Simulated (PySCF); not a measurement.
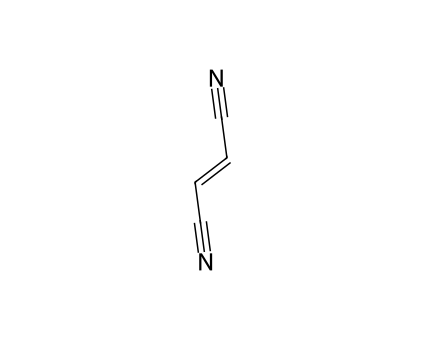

Skeletal drawing of a molecule.

Give its SMILES.

N#C/C=C/C#N

Give the formula, hydrogens included.

C4H2N2.

An optimisation with GFN2-xTB gave a structure of which point group?

C2h.

More results for the same structure follow; atom numbers are the same in all pictures, views and colours differ. The geometry was computed by an optimisation with GFN2-xTB. No frequency run is at hand to confirm it as a minimum.

### Geometry

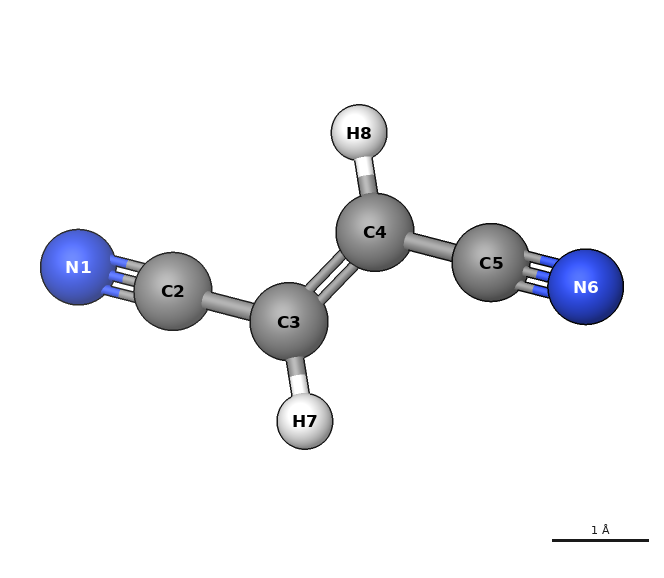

No frequency run is at hand to confirm it as a minimum.

What is the geometry at C3?

C3 has 3 neighbours (C2 at 1.41, C4 at 1.34, H7 at 1.08 Å); the arrangement is trigonal planar.

What is the geometry at C2?

C2 has 2 neighbours (N1 at 1.15, C3 at 1.41 Å); the arrangement is linear.

What is the dihedral angle C2–C3–C4–C5?

180° in size, that is anti.

### Electronic properties

No frequency run is at hand to confirm it as a minimum. Level of theory: PBE0/pcSseg-1, gas phase (PySCF 2.14.0).

Computed properties:

- HOMO energy (Kohn–Sham orbital): −8.96 eV
- LUMO energy (Kohn–Sham orbital): −3.21 eV
- HOMO–LUMO gap: 5.75 eV

### NMR shielding

The questions are on isotropic NMR shieldings of the C atoms. No frequency run is at hand to confirm it as a minimum. Properties computed with GIAO PBE0/pcSseg-1 NMR shielding, non-relativistic, gas phase (PySCF 2.14.0).

Give the isotropic NMR shieldings of the C atoms atom by atom.

```
atom  σ (ppm)
  C2     66.2
  C3     59.2
  C4     59.2
  C5     66.2
```

### Charges

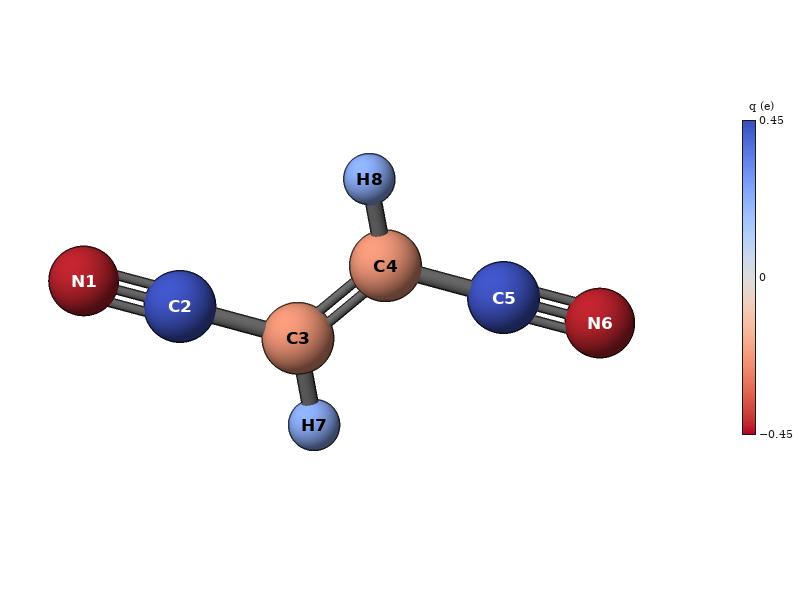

Atoms are coloured by their ESP-fitted charges. No frequency run is at hand to confirm it as a minimum. Properties computed with PBE0/pcSseg-1, gas phase (PySCF 2.14.0).

Which atom carries the highest charge (most positive or least negative)?

C2, C5 (0.43 e).

And the lowest?

N1, N6 (−0.42 e).

List the ESP-fitted charges.

| atom | value (e) |
| --- | --- |
| N1 | −0.42 |
| C2 | 0.43 |
| C3 | −0.23 |
| C4 | −0.22 |
| C5 | 0.43 |
| N6 | −0.42 |
| H7 | 0.22 |
| H8 | 0.22 |

### Spin–spin coupling

No frequency run is at hand to confirm it as a minimum. Method: B3LYP/pcJ-1 indirect spin-spin coupling, non-relativistic, gas phase (PySCF 2.14.0). Isotopes: 13C, 1H, 15N.

Give the spin–spin coupling constants of these pairs, with the number of bonds between them: N1/C2, C3/C4, C4/H8, C4/C5, N1/C3, C2/H7, C3/N6.

```csv
pair,bonds apart,J (Hz)
"N1, C2",1,−22.6
"C3, C4",1,89.4
"C4, H8",1,182.8
"C4, C5",1,96.4
"N1, C3",2,4.1
"C2, H7",2,0.7
"C3, N6",3,−2.2
```

Wall times with 8 atoms in the input: PBE0/pcSseg-1 NMR shielding, 5.8 s; B3LYP/pcJ-1 indirect spin-spin coupling, 23 s. They ran on one thread (processor not recorded). Each time covers all that its run computed.
